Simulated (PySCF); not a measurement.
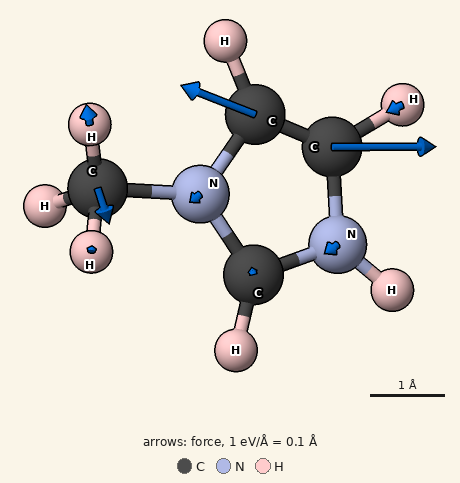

Starting geometry of C4H7N2 (charge +1) with the computed forces as blue arrows. The picture is a ball-and-stick view, seen at a tilt.

The start comes from GFN2-xTB. Its atoms were then displaced at random by about 0.03 Å.

Level of theory: PBE0-D3(BJ)/def2-SVP geometry optimisation, gas phase in PySCF 2.14.0, density-fitted response routines. 

Is this structure relaxed? If not, where do the atoms go?

It isn't relaxed: the largest force vector, on a C atom, is 15.54 eV/Å. The final displacements have little in common with the starting forces (cosine between the two patterns 0.13). Over 15 geometry steps the energy falls by 136.3 kJ/mol. The largest move after the best rigid fit is that of an H atom, 0.56 Å. By element the largest moves are H 0.56 Å, C 0.12 Å, N 0.10 Å. Among the contacts that change: C–C 1.215 → 1.364 Å, C–H 1.189 → 1.087 Å, C–H 1.021 → 1.098 Å, C–N 1.519 → 1.457 Å. Bond angles that change, for instance: H–C–H 118.9° → 109.9°, C–C–N 114.2° → 106.3°, N–C–H 116.2° → 122.8°. Among other motions, torsion angles change about C–N by about 35°.

Time and hardware: the PBE0-D3(BJ)/def2-SVP geometry optimisation behind this (13 atoms in its input) took 87 s on one thread of Intel Xeon Platinum 8488C, with a peak memory of 0.49 GiB. The host was shared with other jobs, which can slow a run.
